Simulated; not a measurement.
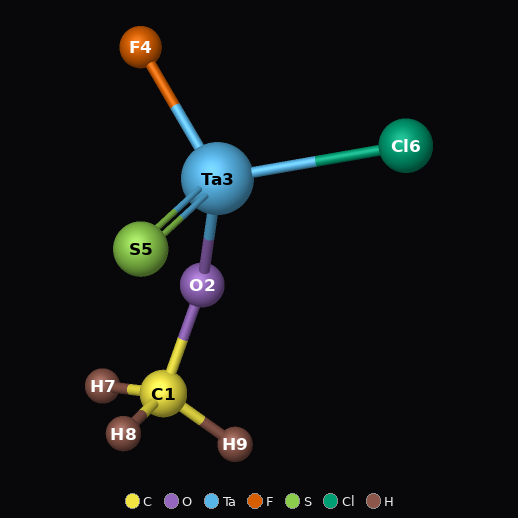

Charge 0, singlet. Sticks follow a distance rule. Harmonic vibrations computed with RKS PBE0-D4/def2-TZVP, core potentials on Ta at a stationary point of the same level.

**How many imaginary frequencies does it have?**

A minimum: no imaginary frequency, and the lowest mode lies at 73 cm⁻¹.

**List the wavenumbers.**

21 modes: 73, 90, 91, 135, 140, 188, 222, 263, 404, 551, 583, 679, 1165, 1178, 1186, 1471, 1485, 1487, 3045, 3132, 3136 cm⁻¹.

Cost: the PBE0-D4/def2-TZVP vibrational analysis behind this needed 2.1 min of wall time on one NVIDIA H100 GPU, with 2 threads of AMD EPYC 7R13. Shared host and GPU; development build.
